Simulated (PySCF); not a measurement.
# C2H7AlSi (SMILES [AlH2]/[CH]=C/[SiH3]): MP2/def2-SVP

What is the vertical ionisation energy of C2H7AlSi at MP2/def2-SVP? The job is set up through a Python script.

Program for the calculation: PySCF 2.14.0.

**1. The molecule**

C2H7AlSi: 11 atoms, total charge 0, spin state singlet. As SMILES, `[AlH2]/[CH]=C/[SiH3]`. Geometry: a GFN2-xTB relaxation, a rough one for these elements and not checked as a minimum.

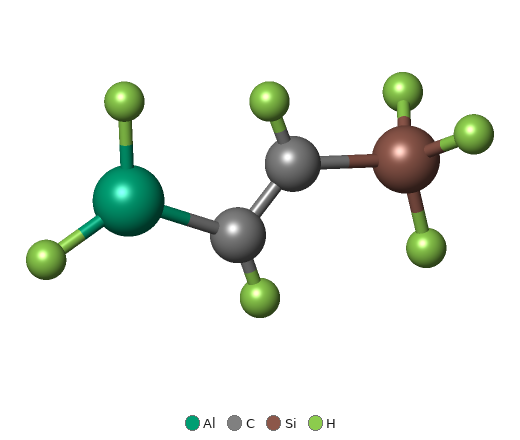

Viewed from a chosen angle; aluminium teal, carbon grey, silicon brown, hydrogen green.

**2. The energy at MP2/def2-SVP**

The input, run.py:

```python
from pyscf import gto, mp

system = gto.M(
    atom=[
    ('Al', (1.324720, 1.368210, 1.614650)),
    ('C', (0.685630, 0.728120, -0.144290)),
    ('C', (-0.226990, -0.241780, 0.038160)),
    ('Si', (-1.155040, -1.194440, -1.296730)),
    ('H', (2.372860, 2.474850, 1.918240)),
    ('H', (0.697150, 0.675110, 2.854860)),
    ('H', (0.931080, 1.007600, -1.168440)),
    ('H', (-0.458580, -0.508350, 1.075110)),
    ('H', (-2.593670, -0.973310, -1.123010)),
    ('H', (-0.725040, -0.714350, -2.612170)),
    ('H', (-0.852120, -2.621660, -1.156390)),
],
    max_memory=1860,
    basis='def2-svp',
    verbose=3,
)

myscf = system.RHF()
myscf.conv_tol = 1e-10
myscf.kernel()
if not myscf.converged:
    myscf = myscf.newton().run(myscf.mo_coeff, myscf.mo_occ)

pt = mp.MP2(myscf, frozen=12).run()
e_tot = pt.e_tot
print(f'total energy: {e_tot:.8f} hartree')
```

Run with:

```sh
$ OMP_NUM_THREADS=1 python run.py
```

Output:

```text
converged SCF energy = -610.391886022264
E(RMP2) = -610.823381722327  E_corr = -0.431495700062284
E(SCS-RMP2) = -610.83661378129  E_corr = -0.444727759025518
total energy: -610.82338172 hartree
```

Run time: 2.8 s. Hardware: 1 thread of Arm Neoverse V1, shared host; peak memory 0.25 GiB.

**3. The doublet cation, same level**

Changes to run.py since step 2:

```diff
@@ -2,4 +2,4 @@
 
-system = gto.M(
-    atom=[
+molecule = gto.Mole()
+molecule.atom = [
     ('Al', (1.324720, 1.368210, 1.614650)),
@@ -15,9 +15,11 @@
     ('H', (-0.852120, -2.621660, -1.156390)),
-],
-    max_memory=1860,
-    basis='def2-svp',
-    verbose=3,
-)
+]
+molecule.spin = 1
+molecule.charge = 1
+molecule.verbose = 3
+molecule.basis = 'def2-svp'
+molecule.max_memory = 1860
+molecule.build()
 
-myscf = system.RHF()
+myscf = molecule.UHF()
 myscf.conv_tol = 1e-10
@@ -29,2 +31,2 @@
 e_tot = pt.e_tot
-print(f'total energy: {e_tot:.8f} hartree')
+print('Final energy', e_tot)
```

Run with:

```sh
$ OMP_NUM_THREADS=1 python run.py
```

Output:

```text
converged SCF energy = -610.048471087385  <S^2> = 0.92088757  2S+1 = 2.1641512
E(UMP2) = -610.45295989013  E_corr = -0.404488802744821
E(SCS-UMP2) = -610.464436270352  E_corr = -0.415965182967172
Final energy -610.4529598901296
```

It took 6 s on 1 thread of Arm Neoverse V1, shared host; peak memory 0.26 GiB.

**4. Summary of results**

Level: MP2/def2-SVP, 12 core orbitals frozen.

```
                                                                  quantity          value
                                            singlet C2H7AlSi: total energy  -610.82338 Eh
                    singlet C2H7AlSi: dipole moment (Hartree–Fock density)         0.50 D
                     singlet C2H7AlSi: HOMO energy (Hartree–Fock orbitals)      -10.44 eV
                     singlet C2H7AlSi: LUMO energy (Hartree–Fock orbitals)        1.25 eV
                   singlet C2H7AlSi: HOMO–LUMO gap (Hartree–Fock orbitals)       11.68 eV
            singlet C2H7AlSi: correlation energy (12 core orbitals frozen)     -431.5 mEh
                                              doublet cation: total energy  -610.45296 Eh
doublet cation: HOMO energy (Hartree–Fock orbitals) (highest over α and β)      -16.48 eV
 doublet cation: LUMO energy (Hartree–Fock orbitals) (lowest over α and β)       -7.90 eV
              doublet cation: correlation energy (12 core orbitals frozen)     -404.5 mEh
                         doublet cation: ⟨S²⟩ of the reference determinant          0.921
                        vertical ionisation energy (to the doublet cation)      10.080 eV
```

**Reading.** The vertical ionisation energy comes to 10.08 eV (232 kcal/mol). ⟨S²⟩ (doublet cation) is 0.92 where a pure doublet has 0.75: the reference is spin-contaminated.
